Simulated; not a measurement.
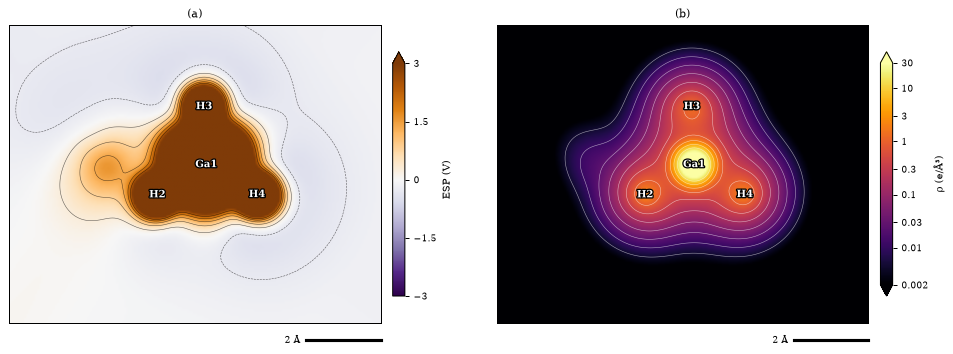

Figure. GaH3···NH3···HF. (a) electrostatic potential; (b) total electron density on the plane of atoms H2, Ga1 and H4.

Not at a stationary point (largest force 1.4 eV/Å).

Method: RKS BLYP/def2-SVP.

```tsv
atom	x (Å)	y (Å)	z (Å)
Ga	-0.6332	-0.1502	-1.6995
H	-0.0560	1.2784	-1.5068
H	0.3625	-1.3412	-1.9982
H	-2.2016	-0.2998	-1.8227
H	0.5798	0.0022	1.5382
N	-0.3259	-0.4756	1.4789
H	1.4199	1.3001	-0.2877
F	2.0493	1.0862	0.3511
H	-0.2062	-1.4227	1.8599
H	-0.9885	0.0226	2.0867
```

Q: Describe what can be read from this map.

A: Atoms in the plane: Ga and H. Ga–H (1.55 Å): the density is about 0.98 e/Å³ at the midpoint. Outside the dense part of the complex the potential is most negative (−0.5 V) near H3.

The BLYP/def2-SVP relaxation behind this (10 atoms in its input) took 19 s on 2 threads of Arm Neoverse V1, with a peak memory of 0.13 GiB. The host was shared with other jobs. The program was a development build.
